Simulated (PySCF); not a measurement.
**C₁₀H₂₂N₂Si (SMILES C=C[Si](C=C)(N(C)CC)N(C)CC): density, localisation and related maps**

Input file:

```
{"job": {"kind": "nmr", "xc": "PBE0", "basis": "pcSseg-1"}, "charge": 0, "multiplicity": 1}
Si     0.573402    -0.156158     0.326745
C      0.552349    -0.160393     2.201314
C      0.001878     0.846125     2.891564
H      1.025942    -0.970946     2.772171
H     -0.472183     1.691394     2.378702
H     -0.001401     0.878762     3.987336
C      2.353298    -0.116887    -0.261689
C      3.406344     0.060553     0.545325
H      2.551125    -0.271362    -1.332190
H      3.281503     0.226060     1.622088
H      4.439334     0.052030     0.177427
N     -0.216742     1.239699    -0.349549
C     -1.652416     1.310076    -0.453793
C      0.490762     2.449784    -0.708437
C      0.544654     2.718062    -2.207086
H     -2.080181     2.103504     0.191783
H     -1.993145     1.511598    -1.487065
H     -2.098765     0.352395    -0.148910
H      0.027218     3.317775    -0.196432
H      1.519267     2.386507    -0.319520
H      1.067884     3.663660    -2.419090
H      1.079055     1.907043    -2.726203
H     -0.462501     2.791777    -2.645487
N     -0.265871    -1.572119    -0.227870
C     -0.477322    -1.764460    -1.639985
C     -0.763304    -2.627462     0.626019
C     -2.265700    -2.571764     0.874485
H      0.025647    -2.677447    -2.015297
H     -1.549408    -1.847743    -1.903362
H     -0.082443    -0.905972    -2.205020
H     -0.496485    -3.608073     0.184374
H     -0.241858    -2.587690     1.595068
H     -2.603633    -3.435730     1.468140
H     -2.529827    -1.654687     1.423876
H     -2.831578    -2.574693    -0.070211
```

Run with:

```sh
OMP_NUM_THREADS=2 python probes_run.py task.json out
```

Geometry: PBE0-D3(BJ)/def2-SVP.

All numbers below come from PySCF 2.14.0, PBE0/pcSseg-1, SCF density, gas phase, non-relativistic.

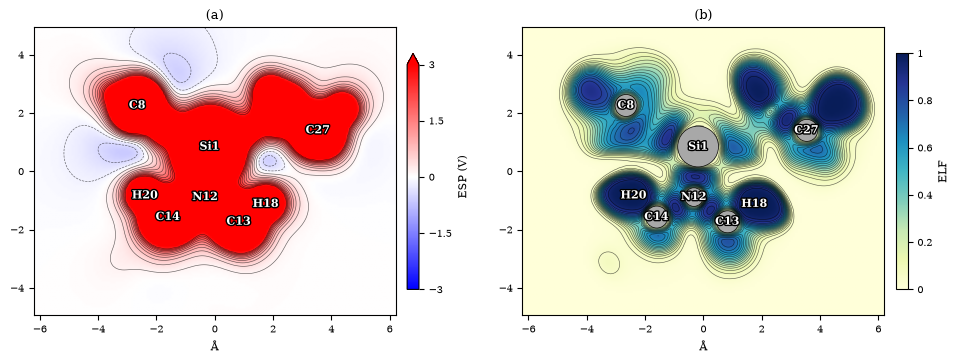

Figure 1. (a) molecular electrostatic potential; (b) ELF on the plane of atoms Si1, N12 and C14. Grey discs cover the atomic cores in the ELF map.

Read the bonding off the picture.

- The plane passes through Si, C, N and H nuclei.
- C–N (1.44 Å): the ELF peaks at about 0.90 between the atoms: a covalent bond.
- Si–N (1.74 Å): the ELF peaks at about 0.90 between the atoms: a polar covalent bond.
- C–H (1.10 Å): the ELF climbs to about 1 towards the hydrogen, as it does in any bond to H: an ordinary covalent bond to hydrogen.
- In this plane, outside the dense part of the molecule, the potential is most negative (−0.6 V) near C8.

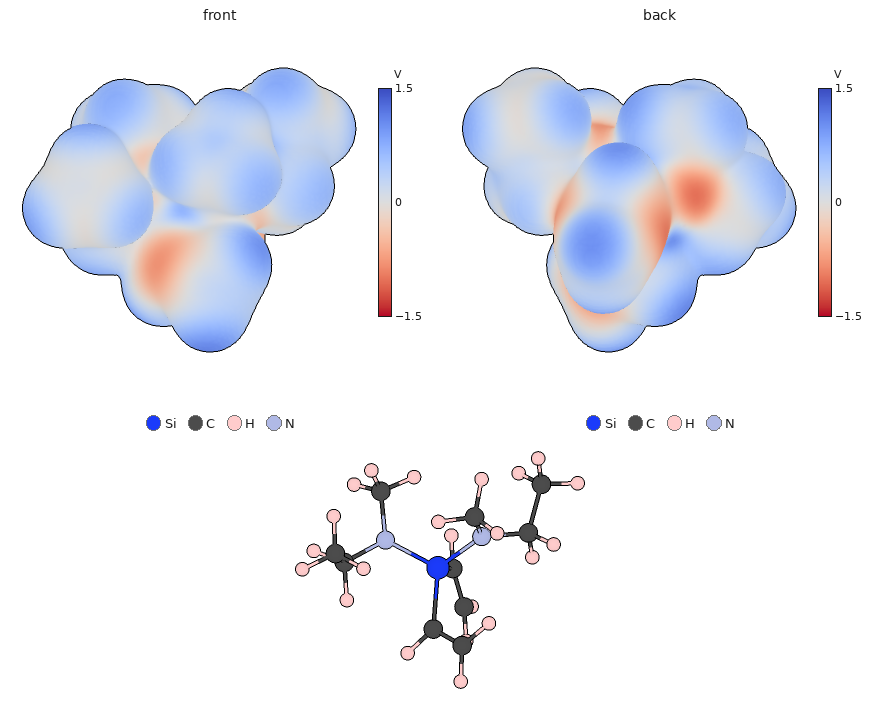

Figure 2. The electrostatic potential painted on the density surface at 0.004 e/bohr³, seen from the front and from behind; the colour scale runs from red (negative) to blue (positive). The bare structure is drawn below in the same view.

Which sites attract a positive test charge, and which a negative one?

A positive charge is drawn to the negative regions and a negative charge to the positive ones. The most negative region (about −0.9 V) lies over C7, C8 and N24, the most positive (about +1.0 V) over the H and Si atoms.

How polar is the molecule by this calculation?

Its dipole moment is 0.28 D.

Time and hardware: the PBE0/pcSseg-1 NMR shielding run behind this (35 atoms in its input) took 84 s (wall time) on 2 threads of Intel Xeon 6975P-C, with a peak memory of 2.6 GiB. The host was shared with other jobs.
